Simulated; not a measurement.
## NaAlTeO (built on the sites of a database entry of NaAlO2): the cell at rest

Aim: bring NaAlTeO (built on the sites of a database entry of NaAlO2) to small forces and stress, as phonons need.

Calculated with an electronic-structure code; DFT PBEsol, scalar-relativistic, plane waves, PAW.

The structure was built from a prototype and need not be the compound's stable phase.

## Step 1: The structure

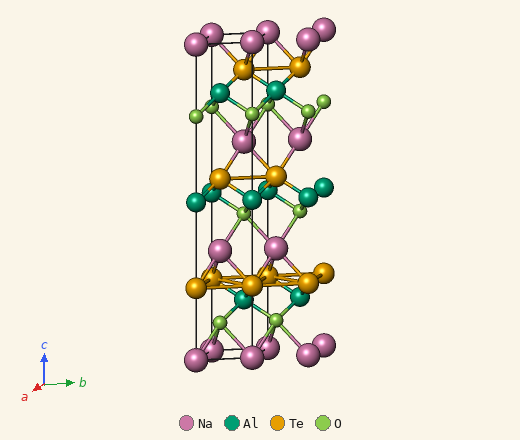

The starting structure, seen slightly off an axis (sodium pink, aluminium teal, tellurium orange, oxygen green). 1×2×1 cells are drawn. This picture shows the conventional cell, with its axes. Bonds to atoms that aren't drawn are left out. Some periodic images of atoms are drawn too.

## Step 2: Probe on a coarse mesh

First a cheap look: the gap decides the mesh and the occupations, the pressure tells how far the cell has to move.

input.yaml

```yaml
crystal:
  lattice:
    - [1.54984, 0.8948, 5.72094]
    - [-1.54984, 0.8948, 5.72094]
    - [0.0, -1.7896, 5.72094]
  atoms:
    - { symbol: Na, position: [0.0, 0.0, 0.0] }
    - { symbol: Al, position: [0.5, 0.5, 0.5] }
    - { symbol: Te, position: [0.228, 0.228, 0.228] }
    - { symbol: O, position: [0.772, 0.772, 0.772] }
kpoints:
  mp_grid: { grid: [6, 6, 6] }
hamiltonian:
  xc: pbesol
scf:
  occupations: { method: gaussian, width: 0.1 }
output:
  forces: true
  stress: true
  eigenvalues: true
```

Command:

```
dft run input.yaml --threads 4 --pin off --max-ram 7168MiB --backend cpu --events-out ev --progress --plain --runs-dir out
```

Numbers of over 12 decimals in the logs are rounded to 6 here.

Log:

```text
[...]
--- Band table (eV; the first three rows and the last of 32) ---
  k-point 0: bands = [... 13 lower, 10.5918, 11.9097, 14.8452, 14.8452, 15.0902, 20.3522, 20.3522, 20.7744]
  k-point 1: bands = [... 13 lower, 10.2885, 11.7971, 12.3083, 13.8863, 16.1310, 18.7328, 20.9319, 21.7863]
  k-point 2: bands = [... 13 lower, 9.2703, 9.7106, 11.7735, 12.6641, 16.8954, 18.2480, 18.9258, 21.9752]
  k-point 31: bands = [... 13 lower, 10.6030, 10.6030, 14.8095, 14.8095, 16.9214, 18.5058, 20.3520, 20.3520]
[key lines of the parts left out:]
SCF converged after 7 iterations
Free energy (F): -9455.629896 eV
Fermi energy:    14.999409 eV
P = ⅓ Tr σ = 104.6630 GPa (1046.630 kbar)
```

It took 1.4 s on 4 threads of Arm Neoverse V2, shared host; peak memory 0.35 GiB.

Numbers from this step:

- pressure: 104.7 GPa
- volume per atom: 11.90 Å³
- gap on the k-mesh: 0.2450 eV
- direct gap on mesh: 0.2450 eV

The coarse mesh shows a gap of 0.25 eV and a pressure of 104.7 GPa.

## Step 3: Coarse relaxation

The start is far from rest, so a relaxation with loose tolerances brings it close first.

input.yaml, as its differences from that of step 2:

```diff
@@ -11,3 +11,3 @@
 kpoints:
-  mp_grid: { grid: [6, 6, 6] }
+  mp_grid: { grid: [9, 9, 9] }
 hamiltonian:
@@ -20 +20,6 @@
   eigenvalues: true
+relax:
+  adjacent_minimum: "off"
+  f_tol: 0.05
+  max_steps: 80
+  cell: { stress_tol: 0.5 }
```

Log:

```text
[...]
Crystal: 4 atoms, lattice volume = 47.603 Å³
Basis set: ecut = 420 eV, 931 PW (Γ), FFT grids on a1−a3, a2−a3, a3, exchange–correlation on 48×48×90 points (8 copies of the dense FFT grid, shifted against one another)
Bands: 21, of which v1, the nominal top of the filled ones, is band 17 counted from 1 (16 counted from 0)
Symmetry: 6 space group operations
[...]
cell:  # Å, volume = 69.9392 Å³
    - [1.709502, 0.986981, 6.908614]
    - [-1.709502, 0.986981, 6.908614]
    - [1.9046787783548854e-16, -1.973962, 6.908614]
  atoms:
    - { symbol: Na, position: [0.022424, 0.022424, 0.022424] }
    - { symbol: Al, position: [0.475508, 0.475508, 0.475508] }
    - { symbol: Te, position: [0.233591, 0.233591, 0.233591] }
    - { symbol: O, position: [0.768478, 0.768478, 0.768478] }
[key lines of the parts left out:]
SCF converged after 6 iterations
Free energy (F): -9464.333402 eV
Fermi energy:    9.461229 eV
P = ⅓ Tr σ = -0.3565 GPa (-3.565 kbar)
```

Run time: 26 s. Hardware: 4 threads; peak memory 0.5 GiB; 99 s of CPU time.

The steps of the relaxation:

```tsv
step	energy less that of the first step (eV)	largest force component (eV/Å)	pressure (GPa)	volume (Å³)
1	0.0000	16.4842	104.44	47.60
2	-6.1409	5.6130	42.16	53.37
3	-7.7716	2.4132	19.73	57.86
4	-8.3594	0.4565	7.06	62.14
5	-8.4452	0.2459	2.30	64.77
6	-8.4493	0.2373	-0.23	66.02
7	-8.4572	0.0292	0.06	66.02
8*	-8.6328	0.0422	3.16	66.02
9	-8.6609	0.0294	1.04	68.10
10	-8.6648	0.0395	-0.39	69.94
11*	-8.6728	0.0396	-0.36	69.94
```

Relaxation steps marked * repeat the geometry before them on a plane-wave basis chosen anew for their cell, so energy and pressure can jump there.

Forces are held to the 6 operations that the run works with; a distortion that breaks them can't arise in this run.

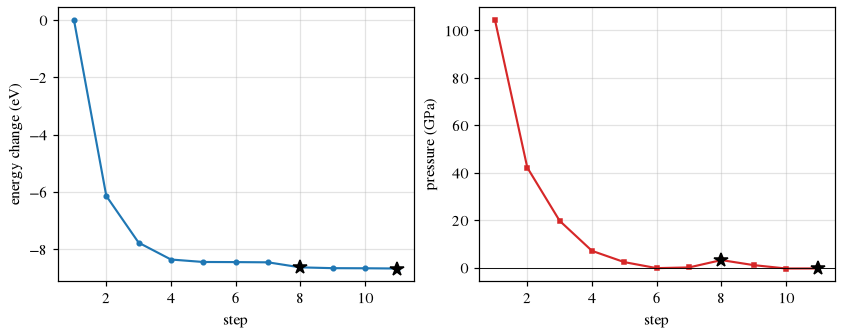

Energy and pressure along the relaxation. Stars mark steps on a basis chosen anew.

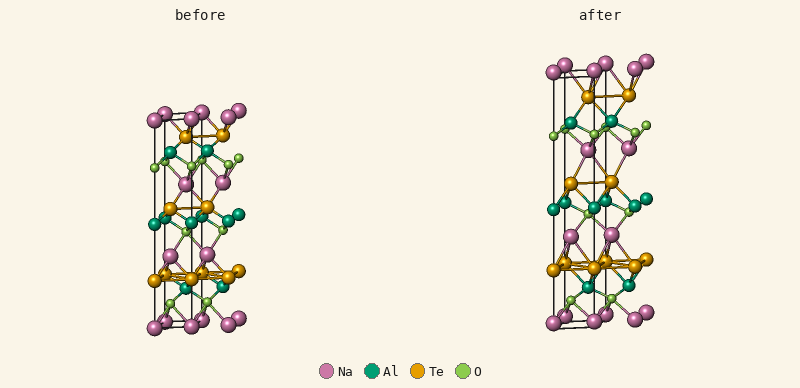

Before and after, at one scale. Bonds to atoms that aren't drawn are left out.

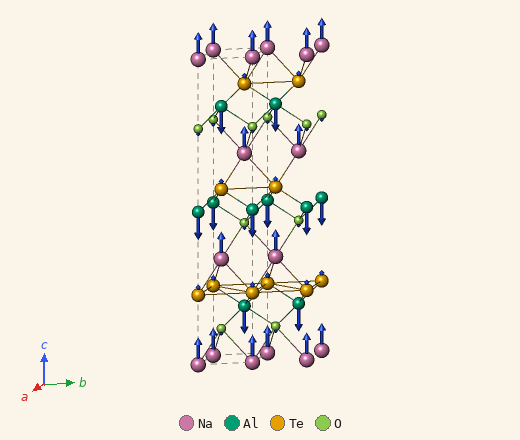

Displacements in the relaxation, exaggerated, measured against the changing cell; the longest in the cell stands for 0.51 Å. Bonds to atoms that aren't drawn are left out. 1×2×1 conventional cells are drawn. Some periodic images of atoms are drawn too.

```tsv
cell as run	before	after	change
a (Å)	5.994	7.185	+19.9 %
b (Å)	5.994	7.185	+19.9 %
c (Å)	5.994	7.185	+19.9 %
α (°)	29.97	27.53	-8.1 %
β (°)	29.97	27.53	-8.1 %
γ (°)	29.97	27.53	-8.1 %
volume (Å³/atom)	11.90	17.48	+46.9 %
```

The atoms that moved most (Å, as changes of fractional coordinates times the final cell):

```tsv
atom	dx	dy	dz	length
Al2	0.000	0.000	-0.508	0.508
Na1	0.000	0.000	0.465	0.465
Te3	0.000	0.000	0.116	0.116
O4	0.000	0.000	-0.073	0.073
```

Final coordinates:

```xyz
4
Lattice="1.7095 0.9870 6.9086 -1.7095 0.9870 6.9086 0.0000 -1.9740 6.9086" Properties=species:S:1:pos:R:3 pbc="T T T"
Na    0.0000    0.0000    0.4648
Al    0.0000    0.0000    9.8553
Te    0.0000    0.0000    4.8414
O     0.0000    0.0000   15.9273
```

This step gave:

- pressure: -0.3565 GPa
- volume per atom: 17.48 Å³
- gap on the k-mesh: 0 eV

In this step the volume went from 11.90 to 17.48 Å³/atom.

## Step 4: Bringing the structure to rest

Harmonic phonons are second derivatives at a point where the forces vanish, and they are wanted at zero stress, so atoms and cell are relaxed first.

input.yaml

```yaml
crystal:
  lattice:
    - [1.7095015127, 0.9869811586, 6.9086139944]
    - [-1.7095015127, 0.9869811586, 6.9086139944]
    - [0.0, -1.9739623171, 6.9086139944]
  atoms:
    - { symbol: Na, position: [0.0224239066, 0.0224239066, 0.0224239066] }
    - { symbol: Al, position: [0.4755077526, 0.4755077526, 0.4755077526] }
    - { symbol: Te, position: [0.2335906846, 0.2335906846, 0.2335906846] }
    - { symbol: O, position: [0.7684776562, 0.7684776562, 0.7684776562] }
kpoints:
  mp_grid: { grid: [12, 12, 12] }
hamiltonian:
  xc: pbesol
scf:
  occupations: { method: gaussian, width: 0.1 }
output:
  forces: true
  stress: true
  eigenvalues: true
  write_density: true
  write_potential: true
  elf: true
  volumetric_format: npy
relax:
  adjacent_minimum: "off"
  f_tol: 0.005
  max_steps: 80
  cell: { stress_tol: 0.05 }
```

Log:

```text
[...]
Crystal: 4 atoms, lattice volume = 69.939 Å³
Basis set: ecut = 420 eV, 1379 PW (Γ), FFT grids on a1−a2, a2, −a2+a3, exchange–correlation on 48×100×48 points (8 copies of the dense FFT grid, shifted against one another)
Bands: 21, of which v1, the nominal top of the filled ones, is band 17 counted from 1 (16 counted from 0)
[... 1 set-up line as in the run before ...]
[...]
k-points: 189 of 1728 (time reversal used)
[...]
SCF iter   1: F=—  HF=-9464.389854 eV  |F-HF|=—  |Δ(HF+E_count)|=         —  Δρ=1.27e-2  dr2=1.72e-1  ethr=1.77e-3  ⟨swp⟩=6.1  Hψ=20302  notcnv=0
[...]
SCF iter   8: F=-9464.355194 eV  HF=-9464.355194 eV  |F-HF|=3.38e-8  |Δ(HF+E_count)|=   2.04e-7  Δρ=8.86e-6  dr2=9.04e-8  ethr=2.94e-10  ⟨swp⟩=8.2  Hψ=30068  notcnv=0
SCF 1 converged in 8 iterations: F = -9464.355194 eV  dr2 = 9.04e-8
[...]
relax step   1: F+E_penalty+E_count = -9464.35519409 eV  Δ(F+E_penalty+E_count) = +0.000e0 eV  max|allowed force component| = 5.675e-2 eV/Å  Δτ_max = 0.0000 Å  P = -0.493 GPa  Ω = 69.939 Å³  (8 SCF iters, dr2 threshold 1.00e-7 eV, accepted)
Crystal: 4 atoms, lattice volume = 69.040 Å³
[...]
SCF iter   7: F=-9464.355700 eV  HF=-9464.355700 eV  |F-HF|=1.66e-8  |Δ(HF+E_count)|=   1.61e-7  Δρ=1.14e-5  dr2=1.10e-7  ethr=1.18e-9  ⟨swp⟩=11.2  Hψ=32108  notcnv=0
SCF 2 converged in 7 iterations: F = -9464.355700 eV  dr2 = 1.10e-7
  Residual-converged pass: ⟨swp⟩=1.0  Hψ=4726  notcnv=0  max |occ|·‖R‖ = 7.1e-9 eV (tolerance 1.0e-8 eV)  dr2=1.10e-7  dr2_onsite=1.88e-8  max |Δocc| = 1.7e-10
relax step   2: F+E_penalty+E_count = -9464.35569975 eV  Δ(F+E_penalty+E_count) = -5.057e-4 eV  max|allowed force component| = 1.502e-1 eV/Å  Δτ_max = 0.0256 Å  P = +0.048 GPa  Ω = 69.040 Å³  energy of the carried Pulay correction = +1.135e-3 eV  (7 SCF iters, dr2 threshold 4.00e-7 eV, rejected (line search))
Crystal: 4 atoms, lattice volume = 69.522 Å³
[...]
SCF iter  11: F=-9464.357385 eV  HF=-9464.357385 eV  |F-HF|=1.09e-11  |Δ(HF+E_count)|=  7.28e-12  Δρ=1.16e-7  dr2=1.58e-11  ethr=1.00e-12  ⟨swp⟩=6.1  Hψ=18931  notcnv=0
SCF 3 converged in 11 iterations: F = -9464.357385 eV  dr2 = 1.58e-11
relax step   3: F+E_penalty+E_count = -9464.35738487 eV  Δ(F+E_penalty+E_count) = -2.191e-3 eV  max|allowed force component| = 4.238e-2 eV/Å  Δτ_max = 0.0075 Å  P = -0.173 GPa  Ω = 69.522 Å³  energy of the carried Pulay correction = +5.249e-4 eV  (11 SCF iters, accepted)
[...]
relax step   4: F+E_penalty+E_count = -9464.35730104 eV  Δ(F+E_penalty+E_count) = +8.383e-5 eV  max|allowed force component| = 6.298e-2 eV/Å  Δτ_max = 0.0093 Å  P = -0.322 GPa  Ω = 69.614 Å³  energy of the carried Pulay correction = +4.094e-4 eV  (7 SCF iters, dr2 threshold 1.72e-7 eV, accepted)
[...]
relax step   5: F+E_penalty+E_count = -9464.35820977 eV  Δ(F+E_penalty+E_count) = -9.087e-4 eV  max|allowed force component| = 1.246e-2 eV/Å  Δτ_max = 0.0047 Å  P = +0.057 GPa  Ω = 69.326 Å³  energy of the carried Pulay correction = +7.725e-4 eV  (6 SCF iters, dr2 threshold 4.00e-7 eV, accepted)
[...]
relax step   6: F+E_penalty+E_count = -9464.35815843 eV  Δ(F+E_penalty+E_count) = +5.134e-5 eV  max|allowed force component| = 2.266e-3 eV/Å  Δτ_max = 0.0013 Å  P = -0.012 GPa  Ω = 69.380 Å³  energy of the carried Pulay correction = +7.046e-4 eV  (6 SCF iters, dr2 threshold 1.80e-8 eV, accepted)
[...]
SCF iter   6: F=-9464.357583 eV  HF=-9464.357583 eV  |F-HF|=1.46e-11  |Δ(HF+E_count)|=  5.46e-11  Δρ=1.39e-7  dr2=2.44e-11  ethr=1.00e-12  ⟨swp⟩=5.4  Hψ=23209  notcnv=0
SCF 7 converged in 6 iterations: F = -9464.357583 eV  dr2 = 2.44e-11
relax step   7: F+E_penalty+E_count = -9464.35758254 eV  Δ(F+E_penalty+E_count) = +5.759e-4 eV  max|allowed force component| = 2.366e-3 eV/Å  Δτ_max = 0.0000 Å  P = -0.025 GPa  Ω = 69.380 Å³  stress off target by 3.35e-2 GPa  SCF on the basis re-selected at this cell (its energy is not comparable with the rows above)  (6 SCF iters)
basis re-selected at this cell: Δ(F+E_penalty+E_count) = +5.759e-4 eV, ΔP = -0.013 GPa vs the last step (what re-selecting the basis moved, of the pressure what is left beyond the Pulay correction that the steps carried, after the strain that the cell walked since its last selection, with what the two solves' SCF thresholds leave and, on support functions, any second-order correction that the steps lacked; it is no m [...]
SCF converged after 6 iterations
Free energy (F): -9464.357583 eV
[...]
Internal energy: -9464.351989 eV  (E = F + TS)
E sigma→0 (E₀):  -9464.354786 eV
Entropy (-TS):   -0.005593 eV (-1.398 meV/atom)
Fermi energy:    9.637141 eV
[...]
--- Forces (eV/Å), atoms counted from 1 ---
  atom   1  Na     0.00000000    -0.00000000    -0.00083280
  atom   2  Al    -0.00000000    -0.00000000    -0.00164257
  atom   3  Te    -0.00000000     0.00000000     0.00010739
  atom   4  O      0.00000000     0.00000000     0.00236482
  max |Σ_I F_I| component: 3.16e-6 eV/Å
--- Stress (GPa, compression-positive) ---
       -0.033472      -0.000000      -0.000000
       -0.000000      -0.033472       0.000000
       -0.000000       0.000000      -0.008495
  P = ⅓ Tr σ = -0.0251 GPa (-0.251 kbar)
--- Band table (eV; the first three rows and the last of 189) ---
  k-point 0: bands = [... 13 lower, 4.5082, 5.6644, 7.6096, 10.9142, 10.9142, 12.7261, 15.3470, 15.5095]
  k-point 1: bands = [... 13 lower, 4.4668, 5.7599, 7.8915, 10.0178, 10.6856, 12.8567, 14.7368, 15.2659]
  k-point 2: bands = [... 13 lower, 4.3567, 5.8823, 8.0680, 8.7949, 10.1615, 13.0237, 13.7264, 14.9067]
  k-point 188: bands = [... 13 lower, 4.5090, 4.5805, 9.0244, 10.9045, 10.9045, 11.0349, 15.5175, 15.5402]
--- Relaxed structure (6 steps of the walk, 5 accepted, 1 SCFs on fresh bases) ---
[...]
cell:  # Å, volume = 69.3797 Å³
    - [1.699646, 0.981291, 6.933062]
    - [-1.699646, 0.981291, 6.933062]
    - [0, -1.962582, 6.933062]
  atoms:
    - { symbol: Na, position: [0.021918, 0.021918, 0.021918] }
    - { symbol: Al, position: [0.475218, 0.475218, 0.475218] }
    - { symbol: Te, position: [0.234102, 0.234102, 0.234102] }
    - { symbol: O, position: [0.768761, 0.768761, 0.768761] }
```

It took 53 s on 4 threads; peak memory 0.63 GiB.

Step by step:

```tsv
step	energy less that of the first step (eV)	largest force component (eV/Å)	pressure (GPa)	volume (Å³)
1	0.0000	0.0568	-0.49	69.94
2	-0.0005	0.1502	0.05	69.04
3	-0.0022	0.0424	-0.17	69.52
4	-0.0021	0.0630	-0.32	69.61
5	-0.0030	0.0125	0.06	69.33
6	-0.0030	0.0023	-0.01	69.38
7*	-0.0024	0.0024	-0.03	69.38
```

Relaxation steps marked * repeat the geometry before them on a plane-wave basis chosen anew for their cell, so energy and pressure can jump there. Relaxation step 2 was tried and not accepted.

The run keeps the 6 symmetry operations that it works with, so distortions that break them were not tested.

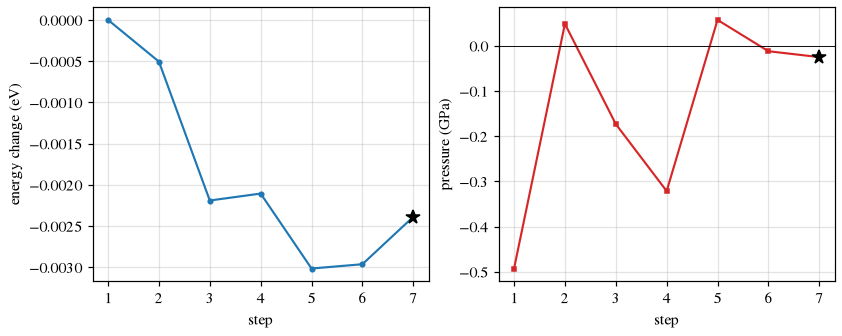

Energy and pressure along the relaxation. Stars mark steps on a basis chosen anew.

```tsv
conventional cell, symmetrised	before	after	change
a (Å)	3.419	3.399	-0.6 %
b (Å)	3.419	3.399	-0.6 %
c (Å)	20.726	20.799	+0.4 %
volume (Å³/atom)	17.48	17.34	-0.8 %
```

The atoms that moved most (Å, as changes of fractional coordinates times the final cell):

```tsv
atom	dx	dy	dz	length
Te3	0.000	0.000	0.011	0.011
Na1	0.000	0.000	-0.011	0.011
Al2	0.000	0.000	-0.006	0.006
O4	0.000	0.000	0.006	0.006
```

The relaxed structure:

```xyz
4
Lattice="1.6996 0.9813 6.9331 -1.6996 0.9813 6.9331 0.0000 -1.9626 6.9331" Properties=species:S:1:pos:R:3 pbc="T T T"
Na    0.0000    0.0000    0.4559
Al    0.0000    0.0000    9.8842
Te    0.0000    0.0000    4.8691
O     0.0000    0.0000   15.9896
```

Numbers from this step:

```
pressure        : -0.02515 GPa
volume per atom : 17.34 Å³
```

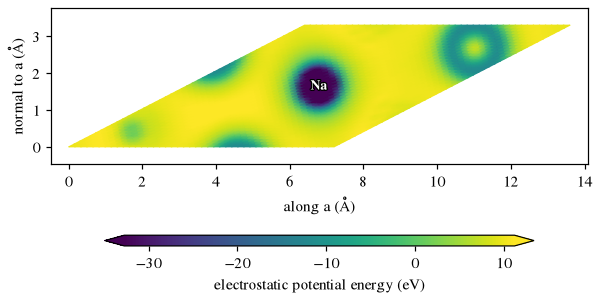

Electrostatic potential energy in the ac plane of the cell as run, not the conventional one, at fractional y = 0.022, with atoms of Na within 0.2 Å of it. With pseudopotentials it is smooth inside the atoms' cores, unlike the true potential. The map starts off the cell's origin, so that atoms lie inside it.

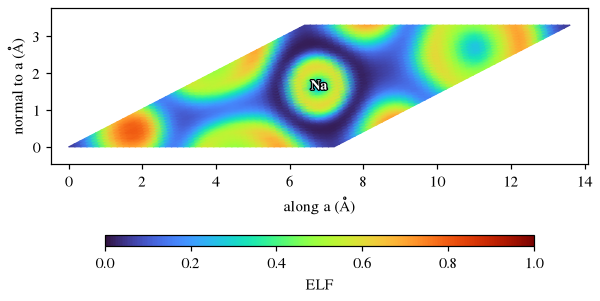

ELF in the ac plane of the cell as run, not the conventional one, at fractional y = 0.022, with atoms of Na within 0.2 Å of it. It is the smooth field of the valence electrons, not physical close to the nuclei. The map starts off the cell's origin, so that atoms lie inside it.

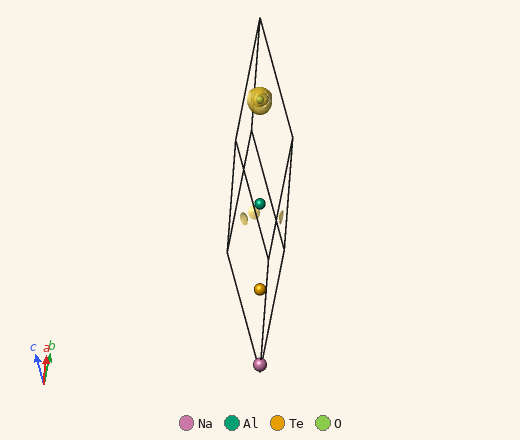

Surface of ELF = 0.77. Drawn on the cell as run, not the conventional one. Bonds to atoms that aren't drawn are left out.

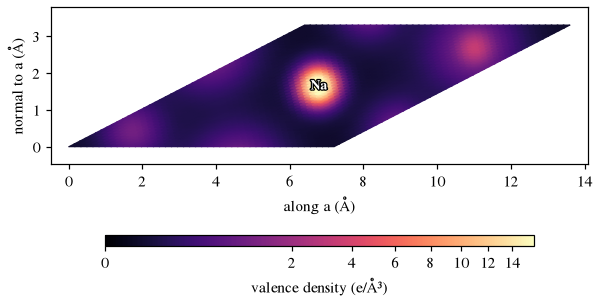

Valence density in the ac plane of the cell as run, not the conventional one, at fractional y = 0.022, with atoms of Na within 0.2 Å of it. It is the smooth field of the valence electrons, not physical close to the nuclei. The map starts off the cell's origin, so that atoms lie inside it. The colour scale is stretched toward low values.

In this step the volume went from 17.48 to 17.34 Å³/atom.

## Step 5: Relaxing to small forces for the phonons

Phonons need a cell at rest on their own settings, so the relaxation is repeated with tight tolerances on forces and stress, using the mesh and the filling of the phonon run that follows.

input.yaml

```yaml
crystal:
  lattice:
    - [1.6996458689, 0.981291, 6.9330618028]
    - [-1.6996458689, 0.981291, 6.9330618028]
    - [0.0, -1.9625819999, 6.9330618028]
  atoms:
    - { symbol: Na, position: [0.0219183422, 0.0219183422, 0.0219183422] }
    - { symbol: Al, position: [0.4752182029, 0.4752182029, 0.4752182029] }
    - { symbol: Te, position: [0.2341021262, 0.2341021262, 0.2341021262] }
    - { symbol: O, position: [0.7687613287, 0.7687613287, 0.7687613287] }
kpoints:
  mp_grid: { grid: [12, 12, 12] }
hamiltonian:
  xc: pbesol
scf:
  occupations: { method: methfessel_paxton, width: 0.15 }
output:
  forces: true
  stress: true
  eigenvalues: true
relax:
  adjacent_minimum: "off"
  f_tol: 0.001
  max_steps: 60
  cell: { stress_tol: 0.01 }
```

Log:

```text
[...]
Crystal: 4 atoms, lattice volume = 69.380 Å³
Basis set: ecut = 420 eV, 1385 PW (Γ), FFT grids on a1−a3, a2−a3, a3, exchange–correlation on 48×48×100 points (8 copies of the dense FFT grid, shifted against one another)
Bands: 21, of which v1, the nominal top of the filled ones, is band 17 counted from 1 (16 counted from 0)
[... 1 set-up line as in the run before ...]
[...]
--- Relaxed structure (6 steps of the walk, 6 accepted, 2 SCFs on fresh bases) ---
[...]
cell:  # Å, volume = 69.3559 Å³
    - [1.699697, 0.981320, 6.930268]
    - [-1.699697, 0.981320, 6.930268]
    - [0, -1.962641, 6.930268]
  atoms:
    - { symbol: Na, position: [0.021901, 0.021901, 0.021901] }
    - { symbol: Al, position: [0.475251, 0.475251, 0.475251] }
    - { symbol: Te, position: [0.234090, 0.234090, 0.234090] }
    - { symbol: O, position: [0.768758, 0.768758, 0.768758] }
[key lines of the parts left out:]
SCF converged after 7 iterations
Free energy (F): -9464.355184 eV
Fermi energy:    9.642840 eV
P = ⅓ Tr σ = 0.0001 GPa (0.001 kbar)
```

It took 46 s on 4 threads; peak memory 0.63 GiB.

Little changed from the start: no atom moved by 0.005 Å and no cell edge by 0.1 %.

This step gave:

```yaml
pressure: 1.32e-4 GPa
```

The largest force component left is 0.15 meV/Å and the pressure is 0.000 GPa, within the tolerances set. The cell now holds 17.34 Å³/atom.

## Step 6: Summary of results

| Property | Result |
| --- | --- |
| space group after relaxation (within 0.01 Å) | R3m |
| lattice constant a | 3.399 Å |
| lattice constant b | 3.399 Å |
| lattice constant c | 20.791 Å |
| volume per atom | 17.3 Å³ |

In words: The largest force component left is 0.15 meV/Å and the pressure is 0.000 GPa, within the tolerances set. The cell now holds 17.34 Å³/atom. The relaxation keeps the symmetry of its start, so it says nothing on stability against lower symmetry. Spin-orbit coupling is left out, which can matter for the heavy elements here. The starting cell was built on a prototype and not taken from a measurement, so the phase need not exist.

[Logs are printed without paths, hosts, clocks, repeated set-up lines and the standing remarks that a program may print on its own settings, such as how far it seeks lower states.]

[Hosts, paths, dates, database ids (printed as entryN), source tags and the programs' standing remarks are cut or masked in the printed files.]
